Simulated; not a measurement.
## Electronic structure of H2OSi (SMILES O[SiH]) in real space

Input

```
crystal:
  periodic: [false, false, false]
  atoms:
    - {symbol: O, position_ang: [-1.102946, 0.311067, 0.415184]}
    - {symbol: Si, position_ang: [0.411439, -0.112011, 0.939095]}
    - {symbol: H, position_ang: [-1.484012, -0.300070, -0.220896]}
    - {symbol: H, position_ang: [0.556900, 1.097334, 1.867606]}
basis:
  gaussian: {orbitals: def2-TZVPD}
hamiltonian: {xc: pbe0}
output: {forces: true, orbitals: {seedname: orbitals}}
```

Command:

```sh
dft run input.yaml --threads 1 --pin off --max-ram 2610MiB --events-out events.jsonl --progress --plain --runs-dir runs
```

Geometry: PBE0-D4/def2-TZVP.

The calculation used isolated molecule in a Gaussian basis; Kohn-Sham density functional theory, functional PBE0.

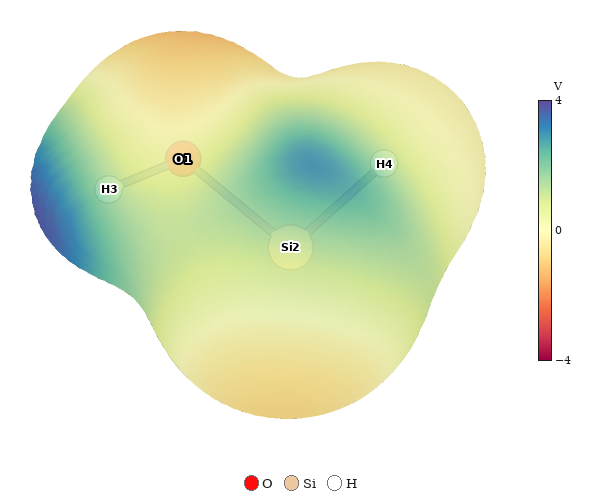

Figure 1. The molecular electrostatic potential painted on the density surface at 0.004 e/bohr³, seen at a tilt; the colour scale runs from red (negative) to blue (positive).

### Describe the electrostatic potential map.

The most negative region (about −1.3 V) lies over O1, the most positive (about +3.8 V) over H3. O1 is a likely acceptor of a hydrogen bond.

### What dipole moment does the calculation give?

Its dipole moment is 1.14 D.

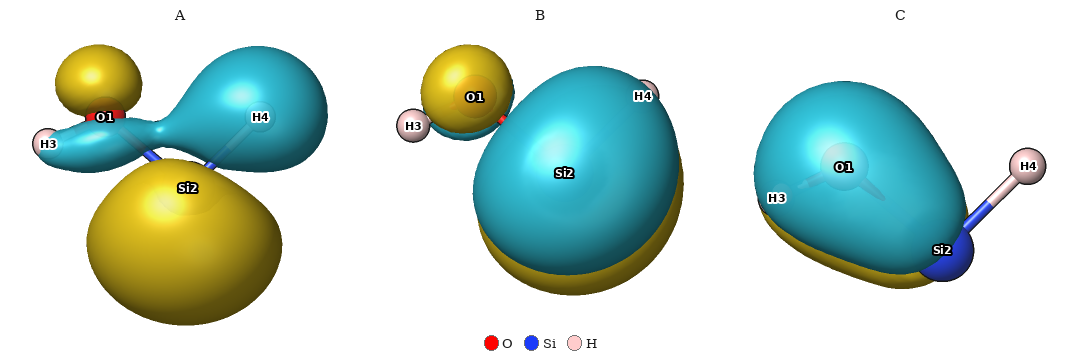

Figure 2. Three frontier orbitals at ±0.1 Å⁻³ᐟ² (yellow and cyan are the two phases), in no order.

### Order the three orbitals by energy and name them.

C is the HOMO−1 (−10.45 eV). By Hirshfeld shares it lies mainly on O1 (about 80 %); it changes sign across the molecular plane (π type). A is the HOMO (−6.52 eV). By Hirshfeld shares it lies mainly on Si2 (about 70 %), H4 (about 15 %) and O1 (about 10 %); it is symmetric in the molecular plane (an in-plane orbital: σ, lone-pair or in-plane π type). B is the LUMO (−2.12 eV). Its weight (Hirshfeld) is mainly on Si2 (about 85 %) and O1 (about 10 %); it changes sign across the molecular plane (π type).

### What is the HOMO–LUMO gap?

4.40 eV between the orbital energies.

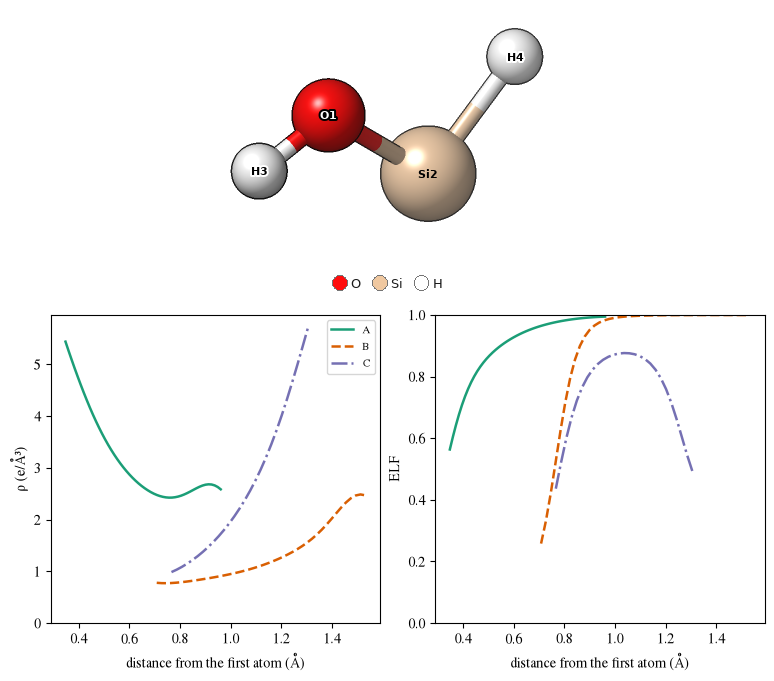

Figure 3. Electron density and electron localisation function along straight lines between neighbouring atoms. The curves leave out the atomic cores. The structure is drawn too.

### Which curve belongs to which contact (O–H, Si–H and Si–O)? The first atom named is at distance zero.

Curve A: O–H (0.96 Å): ρ is about 3.8 e/Å³ halfway; the ELF climbs to about 1 towards the hydrogen, as it does in any bond to H; a covalent bond by its length. Curve B: Si–H (1.53 Å): ρ at the midpoint is about 0.77 e/Å³; the ELF climbs to about 1 towards the hydrogen. Curve C: Si–O (1.66 Å): ρ at the midpoint is about 1.1 e/Å³; the ELF peaks at about 0.90 between the atoms, as expected for a shared but strongly polarised pair.

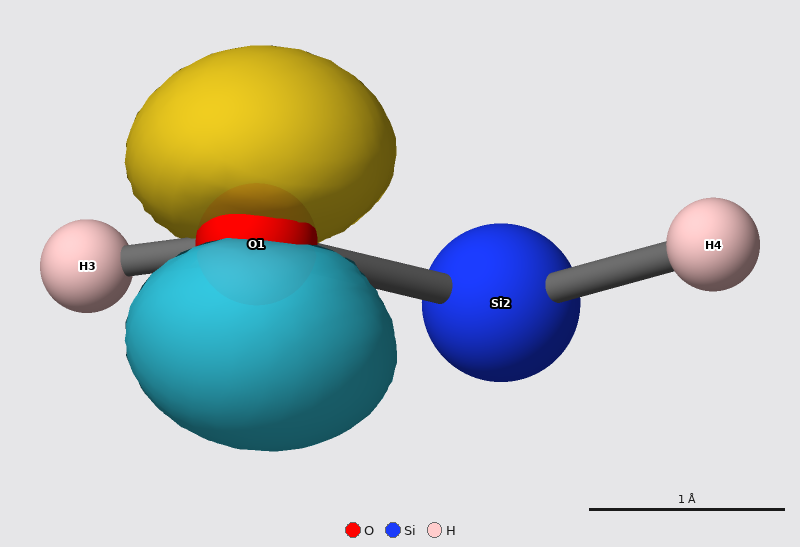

Figure 4. The HOMO−1 at ±0.3 Å⁻³ᐟ² (yellow and cyan are the two phases), seen from one side.

### Describe this orbital and give its energy.

By Hirshfeld shares it lies mainly on O1 (about 80 %); it changes sign across the molecular plane (π type). Its energy is −10.45 eV.

Run time: the run behind this (4 atoms in its input) took 0.91 s of wall time on one thread of Intel Xeon 6975P-C (Granite Rapids). The host was shared with other jobs. The program was a development build.
